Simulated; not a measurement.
# PBE0-DH-D3(BJ)-ATM/jorge-DZP (accuracy low, damping of pbe) run of Cl3Ga (trichlorogallium)

We compute the energy of Cl3Ga (trichlorogallium). 

The calculation is run with an electronic-structure code.

### Step 1. Starting point

Cl3Ga: 4 atoms, total charge 0, spin state singlet. SMILES: `[Cl][Ga]([Cl])[Cl]`. The coordinates come from a PBE0-D4/def2-TZVP relaxation.

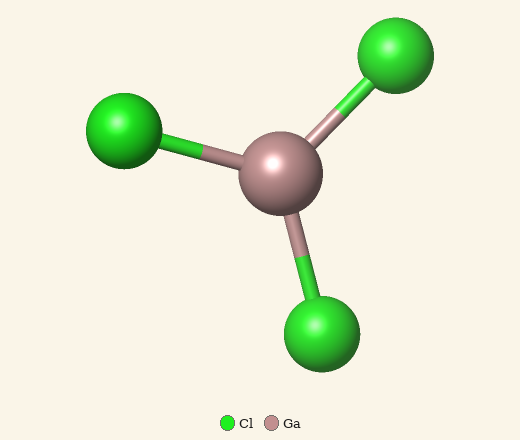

Viewed from a chosen angle; chlorine green, gallium pink.

### Step 2. The energy at PBE0-DH-D3(BJ)-ATM/jorge-DZP (accuracy low, damping of pbe)

Contents of job.yaml:

```yaml
basis:
  gaussian:
    orbitals: jorge-DZP.json
crystal:
  periodic: [false, false, false]
  atoms:
    - {symbol: Cl, position_ang: [0.866700, 0.371400, 1.887500]}
    - {symbol: Ga, position_ang: [0.013800, -0.015100, -0.005100]}
    - {symbol: Cl, position_ang: [-0.090300, -1.995000, -0.731600]}
    - {symbol: Cl, position_ang: [-0.734700, 1.578300, -1.171100]}
correlation:
  frozen_orbitals: {Cl: 5, Ga: 9}
accuracy: low
hamiltonian:
  xc: {name: PBE0-DH}
  dispersion: {method: d3bjatm, functional: pbe}
```

The basis set jorge-DZP is read from a file made from the Basis Set Exchange's data (not shown).

Run with:

```console
dft run job.yaml --threads 1 --pin off --max-ram 2610MiB --events-out events.jsonl --progress --plain --runs-dir runs
```

Output:

```text
Warning: RAYON_NUM_THREADS=1 ignored (pool sized by the plan → 1); use --threads N
Functional definition: PBE0-DH
  name "PBE0-DH"
  parameter a = 1/2
  parameter c = 1/8
  exchange = (1 - a)*pbe_x + a*exact_x
  correlation = (1 - c)*pbe_c + c*(mp2_os + mp2_ss)
894 factors; integrals over basis functions are off by at most 2.2e-4 eV
mean field evaluation 1: about -89920.9786 eV, gradient 2.6e1 eV
mean field evaluation 2: about -89921.0579 eV, gradient 2.6e1 eV
mean field evaluation 4: about -89922.5817 eV, gradient 2.8e0 eV
mean field evaluation 8: about -89922.5959 eV, gradient 1.4e-1 eV
mean field evaluation 16: about -89922.5959 eV, gradient 2.6e-6 eV
mean field -89922.59593723 eV, -3304.5944489684 hartree, gradient 2.8e-6 eV, S^2 0.000000; 0 other end points of the search recorded, 0 dependent functions left out
24 core orbitals not correlated: weight in the atoms' cores, before any rotation towards them, 1.000 or more for the frozen orbitals, at most 0.000 for the correlated occupied ones
reference -89922.59595273 eV, -3304.5944495379 hartree; 17, 17 occupied and 74, 74 virtual orbitals, 894 factors
second order -24.22665683 eV of doubles, -0.00000000 eV of singles
Total energy: -89925.74359823 eV, -3304.7101233765 hartree
```

Wall time 6.9 s (1 thread of Arm Neoverse V1, shared host); peak memory 0.22 GiB.

### Step 3. Summary of results

At PBE0-DH-D3(BJ)-ATM/jorge-DZP (accuracy low, damping of pbe), 24 core orbitals frozen:

| quantity | value |
| --- | --- |
| total energy | -3304.71012 Eh |
| dispersion energy | -11.51 kJ/mol |

The accuracy setting is loose, so the last digits carry no meaning.
